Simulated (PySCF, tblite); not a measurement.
# C₃H₃NO, a complex of two parts: infrared bands, NMR shifts, interaction energy, spin-spin couplings, core binding energies and electronic excitations, part 4 of 4

tblite 0.8.0 and PySCF 2.14.0. Atoms count from 0, parts from 1.

## (12) Nuclear shieldings: PBE/def2-TZVP in methanol

What the job is given:

```
{"job": {"kind": "nmr", "xc": "PBE", "basis": "def2-TZVP", "pop": false, "solvent": "methanol"}, "charge": 0, "multiplicity": 1, "parts": [{"atoms": "0-5", "charge": 0, "multiplicity": 1}, {"atoms": "6-7", "charge": 0, "multiplicity": 1}]}
C     -0.517107     0.000255     0.164649
C      0.916441    -0.102675     0.370678
N      2.059145    -0.183043     0.526485
H     -0.824647    -0.663116    -0.654359
H     -1.054083    -0.282695     1.079666
H     -0.784640     1.030952    -0.102996
C      1.405572     0.245066    -2.852671
O      2.412227     0.291338    -3.358937
```

Level: GIAO PBE/def2-TZVP NMR shielding, non-relativistic, IEF-PCM methanol.

What it wrote:

```text
coarse grid: 7272 points
cycle   1  E = -245.7890981653  dE =  3.962e-01  |g| = 7.213e-01  |ddm| = 2.320e+00
cycle   2  E = -245.1394110511  dE =  6.497e-01  |g| = 1.946e+00  |ddm| = 1.952e+00
cycle   3  E = -245.8732565998  dE = -7.338e-01  |g| = 2.572e-01  |ddm| = 1.433e+00
cycle   4  E = -245.8881662107  dE = -1.491e-02  |g| = 5.798e-02  |ddm| = 2.333e-01
cycle   5  E = -245.8887140505  dE = -5.478e-04  |g| = 2.985e-02  |ddm| = 5.924e-02
cycle   6  E = -245.8888411298  dE = -1.271e-04  |g| = 1.681e-02  |ddm| = 2.312e-02
cycle   7  E = -245.8888996318  dE = -5.850e-05  |g| = 2.441e-03  |ddm| = 1.200e-02
cycle   8  E = -245.8889009649  dE = -1.333e-06  |g| = 6.510e-04  |ddm| = 2.808e-03
final grid: 71944 points
cycle   9  E = -245.8806413661  dE = -2.572e-06  |g| = 1.933e-02  |ddm| = 6.980e-02
cycle  10  E = -245.8802026486  dE =  4.387e-04  |g| = 5.278e-02  |ddm| = 3.305e-02
cycle  11  E = -245.8807038199  dE = -5.012e-04  |g| = 4.935e-03  |ddm| = 2.243e-02
cycle  12  E = -245.8807090943  dE = -5.274e-06  |g| = 5.595e-04  |ddm| = 4.332e-03
cycle  13  E = -245.8807091461  dE = -5.188e-08  |g| = 2.647e-04  |ddm| = 3.617e-04
cycle  14  E = -245.8807091588  dE = -1.266e-08  |g| = 1.309e-04  |ddm| = 1.751e-04
cycle  15  E = -245.8807091625  dE = -3.669e-09  |g| = 1.173e-05  |ddm| = 1.171e-04
cycle  16  E = -245.8807091625  dE = -2.859e-11  |g| = 2.793e-06  |ddm| = 9.781e-06
converged SCF energy = -245.8807091625

GIAO shielding tensors (ppm)
atom      isotropic    diamagn.    paramagn.     s11        s22        s33       span
  0 C      182.642     246.605     -63.963    172.434    175.386    200.107     27.672
  1 C       58.276     263.916    -205.640    -56.590    -54.725    286.142    342.732
  2 N       -1.755     333.813    -335.568   -159.231   -155.123    309.089    468.320
  3 H       29.642      28.467       1.175     25.490     28.127     35.309      9.818
  4 H       29.518      28.173       1.345     25.092     27.393     36.069     10.977
  5 H       29.583      28.485       1.098     25.607     27.632     35.511      9.904
  6 C       -5.237     261.800    -267.037   -145.910   -143.008    273.206    419.116
  7 O      -70.845     392.705    -463.551   -309.942   -306.045    403.452    713.394

== part 1 alone, relaxed ==
coarse grid: 5096 points
cycle   1  E = -132.6100763214  dE =  1.716e-01  |g| = 4.374e-01  |ddm| = 1.883e+00
cycle   2  E = -132.4597118739  dE =  1.504e-01  |g| = 9.218e-01  |ddm| = 1.753e+00
cycle   3  E = -132.6384146459  dE = -1.787e-01  |g| = 2.595e-01  |ddm| = 1.369e+00
cycle   4  E = -132.6538587252  dE = -1.544e-02  |g| = 3.163e-02  |ddm| = 1.428e-01
cycle   5  E = -132.6540585784  dE = -1.999e-04  |g| = 1.093e-02  |ddm| = 2.698e-02
cycle   6  E = -132.6540846451  dE = -2.607e-05  |g| = 2.069e-03  |ddm| = 1.227e-02
cycle   7  E = -132.6540858245  dE = -1.179e-06  |g| = 2.520e-04  |ddm| = 2.507e-03
final grid: 49528 points
cycle   8  E = -132.6456417851  dE = -2.986e-05  |g| = 7.939e-03  |ddm| = 5.511e-02
cycle   9  E = -132.6456321260  dE =  9.659e-06  |g| = 1.005e-02  |ddm| = 1.813e-02
cycle  10  E = -132.6456556210  dE = -2.349e-05  |g| = 1.626e-03  |ddm| = 1.026e-02
cycle  11  E = -132.6456560240  dE = -4.030e-07  |g| = 8.617e-04  |ddm| = 1.245e-03
cycle  12  E = -132.6456561791  dE = -1.552e-07  |g| = 1.838e-04  |ddm| = 7.619e-04
cycle  13  E = -132.6456561874  dE = -8.243e-09  |g| = 8.375e-06  |ddm| = 2.233e-04
cycle  14  E = -132.6456561874  dE = -1.643e-11  |g| = 9.876e-07  |ddm| = 1.043e-05
converged SCF energy = -132.6456561874

GIAO shielding tensors (ppm)
atom      isotropic    diamagn.    paramagn.     s11        s22        s33       span
  0 C      183.879     246.492     -62.613    174.916    174.918    201.803     26.887
  1 C       59.456     263.166    -203.710    -55.013    -55.012    288.392    343.405
  2 N        0.499     332.492    -331.992   -156.237   -156.233    313.967    470.204
  3 H       29.441      28.207       1.234     25.152     27.502     35.669     10.517
  4 H       29.442      28.207       1.234     25.153     27.502     35.670     10.517
  5 H       29.441      28.205       1.236     25.152     27.501     35.669     10.517

== part 2 alone, relaxed ==
coarse grid: 2176 points
cycle   1  E = -113.1798007071  dE =  2.178e-01  |g| = 5.700e-01  |ddm| = 1.331e+00
cycle   2  E = -112.6913385445  dE =  4.885e-01  |g| = 1.695e+00  |ddm| = 8.294e-01
cycle   3  E = -113.2326913772  dE = -5.414e-01  |g| = 9.327e-02  |ddm| = 6.793e-01
cycle   4  E = -113.2348031337  dE = -2.112e-03  |g| = 2.392e-02  |ddm| = 1.035e-01
cycle   5  E = -113.2349352171  dE = -1.321e-04  |g| = 3.931e-03  |ddm| = 2.105e-02
cycle   6  E = -113.2349383876  dE = -3.171e-06  |g| = 6.231e-04  |ddm| = 2.314e-03
final grid: 22416 points
cycle   7  E = -113.2349137340  dE =  3.301e-05  |g| = 1.830e-02  |ddm| = 1.705e-02
cycle   8  E = -113.2344495276  dE =  4.642e-04  |g| = 5.388e-02  |ddm| = 2.779e-02
cycle   9  E = -113.2349716471  dE = -5.221e-04  |g| = 8.211e-04  |ddm| = 2.105e-02
cycle  10  E = -113.2349717685  dE = -1.214e-07  |g| = 1.267e-04  |ddm| = 3.862e-04
cycle  11  E = -113.2349717725  dE = -4.031e-09  |g| = 9.805e-06  |ddm| = 1.205e-04
cycle  12  E = -113.2349717725  dE = -1.657e-11  |g| = 2.560e-06  |ddm| = 4.490e-06
converged SCF energy = -113.2349717725

GIAO shielding tensors (ppm)
atom      isotropic    diamagn.    paramagn.     s11        s22        s33       span
  0 C       -5.197     261.406    -266.603   -144.398   -144.398    273.204    417.602
  1 O      -71.552     391.842    -463.394   -312.358   -312.358    410.061    722.419
```

Run time: 21 s. Hardware: 1 thread of Arm Neoverse N1, shared host; peak memory 0.56 GiB.

In short: σ C6 -5.2, C1 58.3, C0 182.6, N2 -1.8, H4 29.52, H5 29.58 ppm.

## (13) NMR shieldings: WP04/cc-pVDZ

What the job is given:

```
{"job": {"kind": "nmr", "xc": "WP04", "basis": "cc-pVDZ", "pop": false, "scf": {"level_shift": 2.0, "max_cycle": 65}, "iso": false}, "charge": 0, "multiplicity": 5, "parts": [{"atoms": "0-5", "charge": 0, "multiplicity": 1}, {"atoms": "6-7", "charge": 0, "multiplicity": 1}]}
C     -0.517107     0.000255     0.164649
C      0.916441    -0.102675     0.370678
N      2.059145    -0.183043     0.526485
H     -0.824647    -0.663116    -0.654359
H     -1.054083    -0.282695     1.079666
H     -0.784640     1.030952    -0.102996
C      1.405572     0.245066    -2.852671
O      2.412227     0.291338    -3.358937
```

Level: WP04/cc-pVDZ.

What it wrote:

```text
NotImplementedError: this response code serves closed shells only; the SCF ended at -250.97779672 Eh with <S^2> = 6.0195
```

Run time: 34 s. Hardware: 1 thread of Arm Neoverse N1, shared host; peak memory 0.46 GiB.

Diagnosis: The input makes an open shell, and this response code serves closed shells alone. Cure: restore the closed-shell charge and spin, or use an unrestricted response code.

## (14) Run by run: NMR shifts

Isotropic shieldings (ppm) of some atoms, chosen among heavy atoms and hydrogens apart, with basis size and wall time:

```
                      run     C6    C1     C0     H4     H5     N2     O7  functions  time
            PBE0/pcSseg-1  -16.0  62.5  182.1  29.59  29.65  -39.5  -89.9        100  15 s
        CAM-B3LYP/cc-pVDZ   10.6  84.4  194.3  29.93  29.95   -2.9  -46.6         85  16 s
PBE/def2-TZVP in methanol   -5.2  58.3  182.6  29.52  29.58   -1.8  -70.8        173  21 s
```

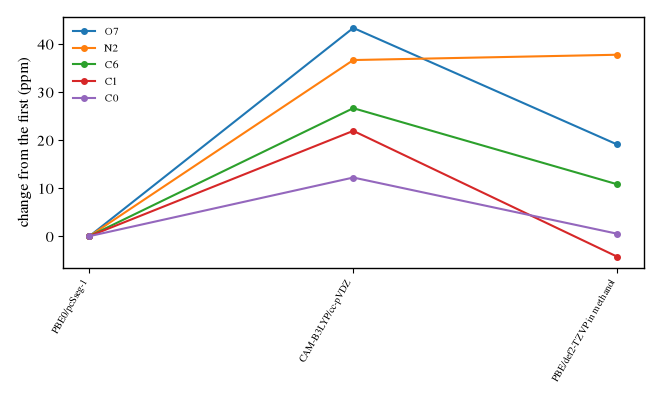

How five of the tabulated atoms move from run to run.

## (15) Results

What follows sums up all 4 parts.

| quantity | value |
| --- | --- |
| binding energy (GFN2-xTB) | -2.46 kcal/mol |
| strongest single infrared mode (GFN2-xTB) | 2412 cm⁻¹ |
| point group | C1 |
| rotational constants (main isotopes) | 9.04, 2.11, 1.73 GHz |
| shieldings of C, H, N, O (PBE0/pcSseg-1) | C6 -16.0, C1 62.5, C0 182.1, H4 29.6, H5 29.6, H3 29.7, N2 -39.5, O7 -89.9 ppm |
| largest proton shift on binding | H3, -0.16 ppm |
| interaction energy, counterpoise (PBE0-D3(BJ)/def2-TZVP) | -1.61 kcal/mol |
| superposition error | 0.06 kcal/mol |
| binding energy (with deformation) | -1.62 kcal/mol |
| ΔG of binding, 298 K, 1 atm (xTB thermal terms) | +5.7 kcal/mol |
| largest coupling of the table (B3LYP/pcJ-1) | ¹J(C,H) C0–H3, 142.9 Hz |
| lowest singlet (B3LYP/def2-SVPD) | 7.28 eV (170 nm), f = 0.000 |
| brightest single state of those computed | state 4, 7.34 eV, f = 0.039 |
| lowest triplet | 5.96 eV |
| strongest single infrared mode (PBE0-D3(BJ)/def2-SVPD) | 2272 cm⁻¹ |
| range of the shielding of O7 | -89.9 to -46.6 ppm |
| runs | 12, of which 2 failed and 0 ended on unsound input |

In the structure that the search hands on, at its xTB geometry, the leading contact, judged by the atoms' radii, is C1···C6 (inside the van der Waals sum, 2.68 Å). A later relaxation moves these distances. No mode is imaginary at GFN2-xTB; the softest lies at 33 cm⁻¹. The optimisation took 7 steps and gained 0.225 eV; among the close pairs (by a distance rule), C0–C1 changed most, from 1.408 to 1.452 Å. At PBE0/pcSseg-1: The widest tensor belongs to O7: span 745 ppm, with a paramagnetic part of -491 ppm. On binding (GIAO PBE0/pcSseg-1 NMR shielding, non-relativistic, gas phase), H3 moves most among the protons, 0.16 ppm upfield. With harmonic xTB thermal terms the free energy of binding in the gas phase is about +5.7 kcal/mol; soft modes make that rough. A part with a negative deformation was relaxed at another level. At PBE0-D3(BJ)/def2-SVPD the lowest mode is imaginary (48i cm⁻¹), so the geometry is not a minimum there.
